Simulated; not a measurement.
# AlAs wire along [110], 6 atoms a period, H-terminated: bands under strain, part 2 of 3

What gap, if any, does the AlAs wire along [110], 6 atoms a period, H-terminated have, and how does it change under strain?

DFT PBE, plane waves, PAW; relaxation of a wire's period (the session's first sound run).

So far. Step 2 (Relaxation of atoms and period): The cell's length comes to 4.177 Å with spin left out.

## 3. Bands of the perfect wire

This step: DFT PBE, plane waves, PAW; bands of a perfect wire.

At the relaxed period the bands are computed along the axis; those that cross an energy going forward count the channels that a perfect wire would open there.

The input, input.yaml:

```yaml
crystal:
  lattice:
    - [12.899, 0.0, 0.0]
    - [0.0, 13.416, 0.0]
    - [0.0, 0.0, 4.1771284597]
  atoms:
    - { symbol: As, position: [0.437077022, 0.343051512, 0.0] }
    - { symbol: H, position: [0.529873482, 0.272752912, 0.0] }
    - { symbol: Al, position: [0.532147119, 0.499982153, 0.0] }
    - { symbol: H, position: [0.322602566, 0.183064848, 0.5] }
    - { symbol: H, position: [0.239077288, 0.378114929, 0.5] }
    - { symbol: H, position: [0.322602566, 0.816899458, 0.5] }
    - { symbol: H, position: [0.239077288, 0.621849377, 0.5] }
    - { symbol: Al, position: [0.333546568, 0.301479093, 0.5] }
    - { symbol: Al, position: [0.333546568, 0.698485213, 0.5] }
    - { symbol: As, position: [0.641870995, 0.499982153, 0.5] }
    - { symbol: H, position: [0.718946078, 0.414546762, 0.5] }
    - { symbol: H, position: [0.718946078, 0.585417543, 0.5] }
    - { symbol: As, position: [0.437077022, 0.656912794, 0.0] }
    - { symbol: H, position: [0.529873482, 0.727211394, 0.0] }
kpoints:
  mp_grid: { grid: [1, 1, 20] }
  band_path: { path: ["Γ", Z], npoints: 90 }
scf:
  occupations: { method: fermi_dirac, width: 0.05 }
hamiltonian:
  xc: pbe
output:
  dos: { e_range: [-5, 4] }
  write_potential: true
  write_density: true
  volumetric_format: npy
```

Run with:

```bash
dft run input.yaml --threads 4 --pin off --max-ram 16384MiB --backend cpu --events-out ev --progress --plain --runs-dir out
```

Numbers of over 12 decimals in the logs are rounded to 6 here.

Output:

```text
[...]
Crystal: 14 atoms, lattice volume = 722.865 Å³
Basis set: ecut = 420 eV, 14067 PW (Γ)
Bands: 45, of which v1, the nominal top of the filled ones, is band 31 counted from 1 (30 counted from 0)
Symmetry: 4 space group operations
[...]
k-points: 11 of 20
[...]
SCF iter   1: F=—  HF=-16307.623874 eV  |F-HF|=—  |Δ(HF+E_count)|=         —  Δρ=2.15e-3  dr2=2.08e-1  ethr=1.77e-3  ⟨swp⟩=8.6  Hψ=2619  notcnv=0  defer=4
[...]
SCF iter   8: F=-16307.572363 eV  HF=-16307.572363 eV  |F-HF|=4.47e-9  |Δ(HF+E_count)|=   2.15e-7  Δρ=1.02e-6  dr2=8.13e-9  ethr=1.61e-10  ⟨swp⟩=13.3  Hψ=2316  notcnv=0
SCF 1 converged in 8 iterations: F = -16307.572363 eV  dr2 = 8.13e-9
[...]
NSCF: frozen V_eff on 91 k-points
WARN: The output density's exchange-correlation potential varies sharply where the density is thin. Do not read a vacuum level from v_tot or v_xc, or from such a field of the output density. On a cell that repeats whose density bears no net charge and no dipole along the vacuum's axis use v_es (v_loc + v_h of the components); under efield.dipole_correction with no amplitude use v_es + v_field, which holds any externa [...]
SCF converged after 8 iterations
Free energy (F): -16307.572363 eV
[...]
Internal energy: -16307.572363 eV  (E = F + TS)
E sigma→0 (E₀):  -16307.572363 eV
Fermi energy:    -2.215681 eV
[...]
--- Band table (eV; the first three rows and the last of 11) ---
  k-point 0: bands = [... 27 lower, -4.4002, -4.0711, -3.6250, -3.5737, -0.8944, -0.0933, -0.0769, 0.6482, ... 10 higher]
  k-point 1: bands = [... 27 lower, -4.3918, -4.0999, -3.6713, -3.6293, -0.7672, -0.0270, 0.0084, 0.6650, ... 10 higher]
  k-point 2: bands = [... 27 lower, -4.4158, -4.1797, -3.7668, -3.7530, -0.4197, 0.0988, 0.1652, 0.7554, ... 10 higher]
  k-point 10: bands = [... 27 lower, -4.5100, -4.4929, -4.4776, -4.3158, 0.0912, 0.3387, 0.3778, 0.5944, ... 10 higher]
```

The job ended after 51 s (4 threads of Arm Neoverse V1, shared host; peak memory 2 GiB; 3.4 min of CPU time).

Reading the cycles: dr2 is the Hartree energy of the density residual (eV), the measure of convergence; HF is the Harris–Foulkes estimate of the energy, which meets the free energy F at convergence.

Numbers from this step:

* band gap: 2.679 eV

The electronic bands at the labelled points (eV, zero at the Fermi level):

```
point  band 28  band 29  band 30  band 31  band 32  band 33  band 34  band 35
    Γ    -2.18    -1.86    -1.41    -1.36     1.32     2.12     2.14     2.86
    Z    -2.29    -2.28    -2.26    -2.10     2.31     2.55     2.59     2.81
```

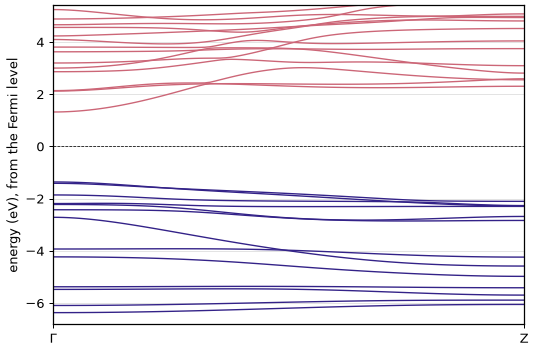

Electronic bands along the path; lines of filled and empty bands in two colours.

The gap is 2.68 eV, with spin left out.

On this path the gap is direct, 2.68 eV, with the valence top at Γ and the conduction bottom at Γ.

## 4. At a strained period, period over the relaxed period 0.96, k-mesh 1×1×15

This step: DFT PBE, plane waves, PAW; relaxation at a fixed period.

The period is set to 0.96 times the relaxed one and the atoms relax within it: strain changes bond lengths and angles, which shifts the bands against each other. Against the first PBE run of this kind, the mesh along the wire has 15 points against 20.

The cell differs from the one that the last finished run ended in (c 4.177 → 4.010 Å).

input.yaml, as its differences from that of step 3:

```diff
@@ -4,3 +4,3 @@
     - [0.0, 13.416, 0.0]
-    - [0.0, 0.0, 4.1771284597]
+    - [0.0, 0.0, 4.0100433213]
   atoms:
@@ -21,3 +21,3 @@
 kpoints:
-  mp_grid: { grid: [1, 1, 20] }
+  mp_grid: { grid: [1, 1, 15] }
   band_path: { path: ["Γ", Z], npoints: 90 }
@@ -27,6 +27,6 @@
   xc: pbe
+relax:
+  max_steps: 40
+  f_tol: 0.02
 output:
-  dos: { e_range: [-5, 4] }
-  write_potential: true
-  write_density: true
-  volumetric_format: npy
+  stress: true
```

Output:

```text
Warning: output.stress: scf.convergence.dr2_threshold = 1e-7 eV (the SCF's general default) is looser than the 1.4e-9 eV advised for a printed stress (1e-10 eV for each atom of the cell: 14). What an SCF threshold leaves in a stress goes as its square root, and in the free energy as the threshold itself, and one threshold admits the most on a small cell: [figures from the program's tests cut] Every solve of this run  [...]
[...]
Crystal: 14 atoms, lattice volume = 693.950 Å³
Basis set: ecut = 420 eV, 13583 PW (Γ), exchange–correlation on 180×180×54 points (8 copies of the dense FFT grid, shifted against one another)
Bands: 45, of which v1, the nominal top of the filled ones, is band 31 counted from 1 (30 counted from 0)
Symmetry: 4 space group operations
[...]
k-points: 8 of 15
[...]
SCF iter   1: F=—  HF=-16307.529549 eV  |F-HF|=—  |Δ(HF+E_count)|=         —  Δρ=2.23e-3  dr2=2.41e-1  ethr=1.77e-3  ⟨swp⟩=9.2  Hψ=1942  notcnv=0  defer=1
[...]
SCF iter   6: F=-16307.466846 eV  HF=-16307.466844 eV  |F-HF|=1.54e-6  |Δ(HF+E_count)|=   4.18e-5  Δρ=1.52e-5  dr2=2.08e-6  ethr=1.61e-8  ⟨swp⟩=5.0  Hψ=1189  notcnv=0
SCF 1 converged in 6 iterations: F = -16307.466846 eV  dr2 = 2.08e-6
[...]
relax step   1: F+E_penalty+E_count = -16307.46684574 eV  Δ(F+E_penalty+E_count) = +0.000e0 eV  max|allowed force component| = 4.346e-1 eV/Å  Δτ_max = 0.0000 Å  (6 SCF iters, dr2 threshold 1.00e-5 eV, accepted)
[...]
SCF iter   5: F=-16307.502170 eV  HF=-16307.502172 eV  |F-HF|=1.80e-6  |Δ(HF+E_count)|=   4.56e-6  Δρ=2.04e-5  dr2=4.32e-6  ethr=1.90e-8  ⟨swp⟩=4.5  Hψ=1095  notcnv=0
SCF 2 converged in 5 iterations: F = -16307.502170 eV  dr2 = 4.32e-6
relax step   2: F+E_penalty+E_count = -16307.50217000 eV  Δ(F+E_penalty+E_count) = -3.532e-2 eV  max|allowed force component| = 1.993e-2 eV/Å  Δτ_max = 0.0648 Å  (5 SCF iters, dr2 threshold 1.18e-5 eV, accepted)
[...]
SCF iter   4: F=-16307.502172 eV  HF=-16307.502172 eV  |F-HF|=7.28e-9  |Δ(HF+E_count)|=   1.87e-7  Δρ=1.03e-6  dr2=1.93e-8  ethr=1.61e-10  ⟨swp⟩=4.0  Hψ=1016  notcnv=0
SCF 3 converged in 4 iterations: F = -16307.502172 eV  dr2 = 1.93e-8
relax step   3: F+E_penalty+E_count = -16307.50217213 eV  Δ(F+E_penalty+E_count) = -2.129e-6 eV  max|allowed force component| = 2.001e-2 eV/Å  Δτ_max = 0.0000 Å  (4 SCF iters, accepted)
SCF iter   1: F=—  HF=-16307.503512 eV  |F-HF|=—  |Δ(HF+E_count)|=         —  Δρ=8.16e-4  dr2=3.91e-3  ethr=6.28e-5  ⟨swp⟩=3.0  Hψ=683  notcnv=0  defer=63
[...]
SCF iter   6: F=-16307.502726 eV  HF=-16307.502726 eV  |F-HF|=6.65e-9  |Δ(HF+E_count)|=   2.33e-8  Δρ=1.81e-6  dr2=3.47e-8  ethr=1.61e-10  ⟨swp⟩=5.0  Hψ=1151  notcnv=0
SCF 4 converged in 6 iterations: F = -16307.502726 eV  dr2 = 3.47e-8
relax step   4: F+E_penalty+E_count = -16307.50272557 eV  Δ(F+E_penalty+E_count) = -5.534e-4 eV  max|allowed force component| = 1.556e-2 eV/Å  Δτ_max = 0.0165 Å  (6 SCF iters, accepted)
[...]
the band table was solved once a step of the walk had ended and its energy, with any forces and stress, was formed, with the checks that follow a solve (2347 applications of the Hamiltonian). They found nothing against the state; the energy, forces and stress were not computed again (output.eigenvalues in the input reference)
[...]
SCF converged after 6 iterations
Free energy (F): -16307.502726 eV
[...]
Internal energy: -16307.502726 eV  (E = F + TS)
E sigma→0 (E₀):  -16307.502726 eV
Fermi energy:    -1.799020 eV
[...]
--- Forces (eV/Å), atoms counted from 1 ---
  atom   1  As     0.01555143     0.00686168     0.00000000
  atom   2  H     -0.01030821    -0.00802544     0.00000000
  atom   3  Al    -0.01385736     0.00000000     0.00000000
  atom   4  H     -0.00164908     0.00459041     0.00000000
  atom   5  H      0.00308050    -0.00144684     0.00000000
  atom   6  H     -0.00164908    -0.00459041     0.00000000
  atom   7  H      0.00308050     0.00144684     0.00000000
  atom   8  Al     0.00213704     0.00080193     0.00000000
  atom   9  Al     0.00213704    -0.00080193     0.00000000
  atom  10  As     0.00097651    -0.00000000     0.00000000
  atom  11  H     -0.00241440     0.00403640     0.00000000
  atom  12  H     -0.00241440    -0.00403640     0.00000000
  atom  13  As     0.01555143    -0.00686168     0.00000000
  atom  14  H     -0.01030821     0.00802544     0.00000000
  max |Σ_I F_I| component: 8.63e-5 eV/Å
--- Stress (GPa, compression-positive) ---
       -0.055498       0.000000       0.000000
        0.000000       0.009067       0.000000
        0.000000       0.000000       0.788356
  P = ⅓ Tr σ = 0.2473 GPa (2.473 kbar)
--- Band table (eV; the first three rows and the last of 8) ---
  k-point 0: bands = [... 27 lower, -4.3397, -4.0490, -3.2242, -3.1934, -0.4299, 0.0478, 0.1265, 0.7941, ... 10 higher]
  k-point 1: bands = [... 27 lower, -4.2979, -4.0704, -3.3738, -3.3500, -0.1829, 0.1121, 0.2055, 0.8655, ... 10 higher]
  k-point 2: bands = [... 27 lower, -4.3418, -4.1350, -3.6620, -3.6610, 0.1905, 0.2598, 0.3695, 1.1246, ... 10 higher]
  k-point 7: bands = [... 27 lower, -4.4810, -4.4468, -4.3435, -4.1681, 0.0214, 0.3446, 0.3638, 0.6882, ... 10 higher]
--- Relaxed structure (4 steps of the walk, 4 accepted, 0 SCFs on fresh bases) ---
  F+E_penalty+E_count = -16307.50272557 eV   max|allowed force component| = 1.556e-2 eV/Å
  atoms:
    - { symbol: As, position: [0.438657, 0.342940, 0.0] }
    - { symbol: H, position: [0.530545, 0.271715, 0.0] }
    - { symbol: Al, position: [0.532666, 0.499982, 0.0] }
    - { symbol: H, position: [0.318694, 0.181242, 0.500000] }
    - { symbol: H, position: [0.236123, 0.376037, 0.500000] }
    - { symbol: H, position: [0.318694, 0.818723, 0.500000] }
    - { symbol: H, position: [0.236123, 0.623928, 0.500000] }
    - { symbol: Al, position: [0.330680, 0.299530, 0.500000] }
    - { symbol: Al, position: [0.330680, 0.700435, 0.500000] }
    - { symbol: As, position: [0.647207, 0.499982, 0.500000] }
    - { symbol: H, position: [0.723496, 0.414071, 0.500000] }
    - { symbol: H, position: [0.723496, 0.585893, 0.500000] }
    - { symbol: As, position: [0.438657, 0.657024, 0.0] }
    - { symbol: H, position: [0.530545, 0.728249, 0.0] }
```

Elapsed: 58 s, on 4 threads; peak memory 1.9 GiB; 3.8 min of CPU time.

Relaxation path:

```
step  energy less that of the first step (eV)  largest force component (eV/Å)
   1                                   0.0000                          0.4346
   2                                  -0.0353                          0.0199
   3                                  -0.0353                          0.0200
   4                                  -0.0359                          0.0156
```

The run keeps the 4 symmetry operations that it works with, so distortions that break them were not tested.

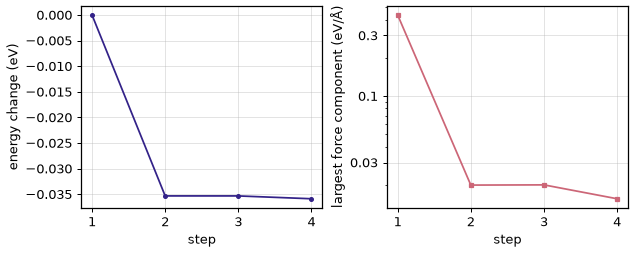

Energy and largest force along the relaxation.

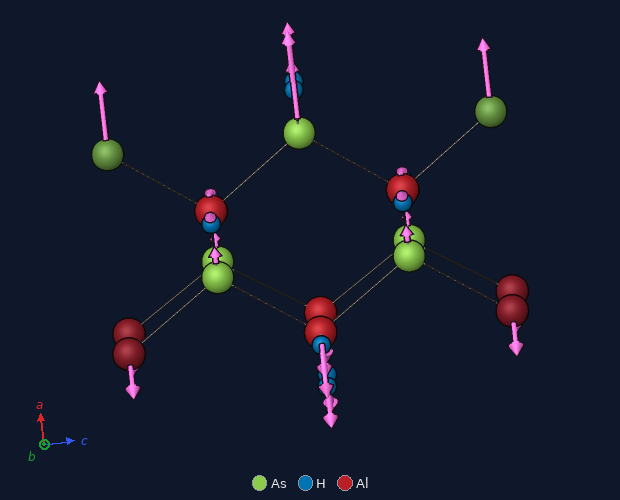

Displacements in the relaxation, exaggerated; the longest in the cell stands for 0.07 Å. Some periodic images of atoms are drawn too.

The atoms that moved most (Å):

```csv
atom,dx,dy,dz,length
As10,0.069,0.000,0.000,0.069
H12,0.059,0.006,0.000,0.059
H11,0.059,-0.006,0.000,0.059
H4,-0.050,-0.024,0.000,0.056
H6,-0.050,0.024,0.000,0.056
H5,-0.038,-0.028,0.000,0.047
H7,-0.038,0.028,0.000,0.047
Al8,-0.037,-0.026,0.000,0.045
```

Final coordinates:

```xyz
14
Lattice="12.8990 0.0000 0.0000 0.0000 13.4160 0.0000 0.0000 0.0000 4.0100" Properties=species:S:1:pos:R:3
As    5.6582    4.6009    0.0000
H     6.8435    3.6453    0.0000
Al    6.8709    6.7078    0.0000
H     4.1108    2.4315    2.0050
H     3.0457    5.0449    2.0050
H     4.1108   10.9840    2.0050
H     3.0457    8.3706    2.0050
Al    4.2654    4.0185    2.0050
Al    4.2654    9.3970    2.0050
As    8.3483    6.7078    2.0050
H     9.3324    5.5552    2.0050
H     9.3324    7.8603    2.0050
As    5.6582    8.8146    0.0000
H     6.8435    9.7702    0.0000
```

Numbers from this step:

```yaml
band_gap: 2.764 eV
```

The electronic bands at the labelled points (eV, zero at the Fermi level):

```csv
point,band 28,band 29,band 30,band 31,band 32,band 33,band 34,band 35
Γ,-2.54,-2.25,-1.43,-1.39,1.37,1.85,1.93,2.59
Z,-2.69,-2.67,-2.54,-2.37,1.82,2.13,2.20,2.42
```

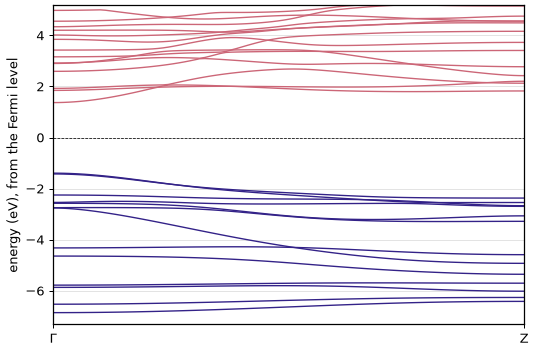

Electronic bands along the path; lines of filled and empty bands in two colours.

The gap is 2.76 eV, against 2.68 eV under PBE at the relaxed period.

## 5. Strain along the wire, period over the relaxed period 0.98, k-mesh 1×1×15

The period is set to 0.98 times the relaxed one and the atoms relax within it: strain changes bond lengths and angles, which shifts the bands against each other. Against the first PBE run of this kind, the mesh along the wire has 15 points against 20.

The cell differs from the one that the last finished run ended in (c 4.010 → 4.094 Å).

input.yaml, as its differences from that of step 4:

```diff
@@ -4,3 +4,3 @@
     - [0.0, 13.416, 0.0]
-    - [0.0, 0.0, 4.0100433213]
+    - [0.0, 0.0, 4.0935858905]
   atoms:
```

Output:

```text
[...]
Crystal: 14 atoms, lattice volume = 708.407 Å³
Basis set: ecut = 420 eV, 13847 PW (Γ), exchange–correlation on 180×180×60 points (8 copies of the dense FFT grid, shifted against one another)
Bands: 45, of which v1, the nominal top of the filled ones, is band 31 counted from 1 (30 counted from 0)
Symmetry: 4 space group operations
[...]
- { symbol: H, position: [0.320616, 0.817910, 0.5] }
    - { symbol: H, position: [0.237640, 0.623181, 0.5] }
    - { symbol: Al, position: [0.332241, 0.300356, 0.5] }
    - { symbol: Al, position: [0.332241, 0.699608, 0.5] }
    - { symbol: As, position: [0.644465, 0.499982, 0.5] }
    - { symbol: H, position: [0.721127, 0.414289, 0.5] }
    - { symbol: H, position: [0.721127, 0.585675, 0.5] }
    - { symbol: As, position: [0.437970, 0.657078, 0.0] }
    - { symbol: H, position: [0.530141, 0.728037, 0.0] }
[key lines of the parts left out:]
SCF converged after 6 iterations
Free energy (F): -16307.555323 eV
Fermi energy:    -2.020807 eV
P = ⅓ Tr σ = 0.1149 GPa (1.149 kbar)
```

The job ended after 55 s (4 threads; peak memory 2 GiB).

The steps of the relaxation:

| step | energy less that of the first step (eV) | largest force component (eV/Å) |
| --- | --- | --- |
| 1 | 0.0000 | 0.2085 |
| 2 | -0.0082 | 0.0352 |
| 3 | -0.0086 | 0.0078 |

Forces are held to the 4 operations that the run works with; a distortion that breaks them can't arise in this run.

The atoms that moved most (Å):

| atom | dx | dy | dz | length |
| --- | --- | --- | --- | --- |
| As10 | 0.033 | 0.000 | 0.000 | 0.033 |
| H4 | -0.026 | -0.014 | 0.000 | 0.029 |
| H6 | -0.026 | 0.014 | 0.000 | 0.029 |
| H12 | 0.028 | 0.003 | 0.000 | 0.028 |
| H11 | 0.028 | -0.003 | 0.000 | 0.028 |
| H5 | -0.019 | -0.018 | 0.000 | 0.026 |
| H7 | -0.019 | 0.018 | 0.000 | 0.026 |
| Al8 | -0.017 | -0.015 | 0.000 | 0.023 |

Final coordinates:

```xyz
14
Lattice="12.8990 0.0000 0.0000 0.0000 13.4160 0.0000 0.0000 0.0000 4.0936" Properties=species:S:1:pos:R:3
As    5.6494    4.6002    0.0000
H     6.8383    3.6482    0.0000
Al    6.8665    6.7078    0.0000
H     4.1356    2.4424    2.0468
H     3.0653    5.0549    2.0468
H     4.1356   10.9731    2.0468
H     3.0653    8.3606    2.0468
Al    4.2856    4.0296    2.0468
Al    4.2856    9.3859    2.0468
As    8.3129    6.7078    2.0468
H     9.3018    5.5581    2.0468
H     9.3018    7.8574    2.0468
As    5.6494    8.8154    0.0000
H     6.8383    9.7674    0.0000
```

The gap is 2.73 eV, against 2.68 eV under PBE at the relaxed period.

## 6. Strain along the wire, period over the relaxed period 1.02, k-mesh 1×1×15

The period is set to 1.02 times the relaxed one and the atoms relax within it: strain changes bond lengths and angles, which shifts the bands against each other. Against the first PBE run of this kind, the mesh along the wire has 15 points against 20.

The cell differs from the one that the last finished run ended in (c 4.094 → 4.261 Å).

input.yaml, as its differences from that of step 5:

```diff
@@ -4,3 +4,3 @@
     - [0.0, 13.416, 0.0]
-    - [0.0, 0.0, 4.0935858905]
+    - [0.0, 0.0, 4.2606710289]
   atoms:
```

Output:

```text
[...]
Crystal: 14 atoms, lattice volume = 737.322 Å³
Basis set: ecut = 420 eV, 14397 PW (Γ), exchange–correlation on 180×180×60 points (8 copies of the dense FFT grid, shifted against one another)
Bands: 45, of which v1, the nominal top of the filled ones, is band 31 counted from 1 (30 counted from 0)
Symmetry: 4 space group operations
[...]
- { symbol: H, position: [0.240826, 0.621220, 0.5] }
    - { symbol: Al, position: [0.335317, 0.302263, 0.5] }
    - { symbol: Al, position: [0.335317, 0.697702, 0.5] }
    - { symbol: As, position: [0.638942, 0.499982, 0.5] }
    - { symbol: H, position: [0.716357, 0.414751, 0.5] }
    - { symbol: H, position: [0.716357, 0.585213, 0.5] }
    - { symbol: As, position: [0.436489, 0.657025, 0] }
    - { symbol: H, position: [0.529206, 0.727451, 1.1211100749391158e-19] }
[key lines of the parts left out:]
SCF converged after 6 iterations
Free energy (F): -16307.558767 eV
Fermi energy:    -2.399239 eV
P = ⅓ Tr σ = -0.1071 GPa (-1.071 kbar)
```

Elapsed: 57 s, on 4 threads; peak memory 2 GiB.

Relaxation path:

```csv
step,energy less that of the first step (eV),largest force component (eV/Å)
1,0.0000,0.1783
2,-0.0057,0.0697
3,-0.0075,0.0057
```

Forces are held to the 4 operations that the run works with; a distortion that breaks them can't arise in this run.

The atoms that moved most (Å):

| atom | dx | dy | dz | length |
| --- | --- | --- | --- | --- |
| As10 | -0.038 | 0.000 | 0.000 | 0.038 |
| H11 | -0.033 | 0.003 | 0.000 | 0.034 |
| H12 | -0.033 | -0.003 | 0.000 | 0.034 |
| H6 | 0.026 | -0.011 | 0.000 | 0.029 |
| H4 | 0.026 | 0.011 | 0.000 | 0.029 |
| Al9 | 0.023 | -0.011 | 0.000 | 0.025 |
| Al8 | 0.023 | 0.011 | 0.000 | 0.025 |
| H7 | 0.023 | -0.008 | 0.000 | 0.024 |

The relaxed structure:

```xyz
14
Lattice="12.8990 0.0000 0.0000 0.0000 13.4160 0.0000 0.0000 0.0000 4.2607" Properties=species:S:1:pos:R:3
As    5.6303    4.6009    0.0000
H     6.8262    3.6560    0.0000
Al    6.8578    6.7078    0.0000
H     4.1875    2.4674    2.1303
H     3.1064    5.0812    2.1303
H     4.1875   10.9481    2.1303
H     3.1064    8.3343    2.1303
Al    4.3253    4.0552    2.1303
Al    4.3253    9.3604    2.1303
As    8.2417    6.7078    2.1303
H     9.2403    5.5643    2.1303
H     9.2403    7.8512    2.1303
As    5.6303    8.8147    0.0000
H     6.8262    9.7595    0.0000
```

The electronic bands at the labelled points (eV, zero at the Fermi level):

| point | band 28 | band 29 | band 30 | band 31 | band 32 | band 33 | band 34 | band 35 |
| --- | --- | --- | --- | --- | --- | --- | --- | --- |
| Γ | -2.04 | -1.69 | -1.40 | -1.34 | 1.30 | 2.17 | 2.19 | 2.97 |
| Z | -2.18 | -2.10 | -2.09 | -1.99 | 2.52 | 2.75 | 2.78 | 2.99 |

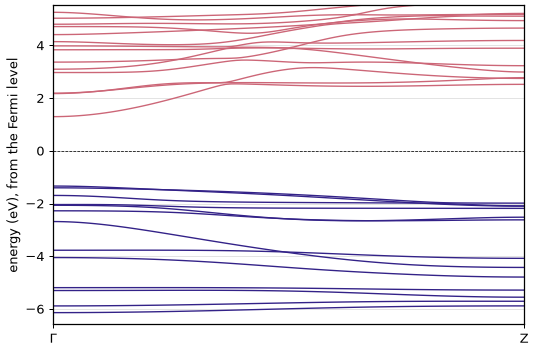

Electronic bands along the path; lines of filled and empty bands in two colours.

The gap is 2.63 eV, against 2.68 eV under PBE at the relaxed period.

[end of part 2 of 3]

[Logs are printed without paths, hosts, clocks, repeated set-up lines and the standing remarks that a program may print on its own settings, such as how far it seeks lower states.]

[Hosts, paths, dates, database ids (printed as entryN), source tags and the programs' standing remarks are cut or masked in the printed files.]
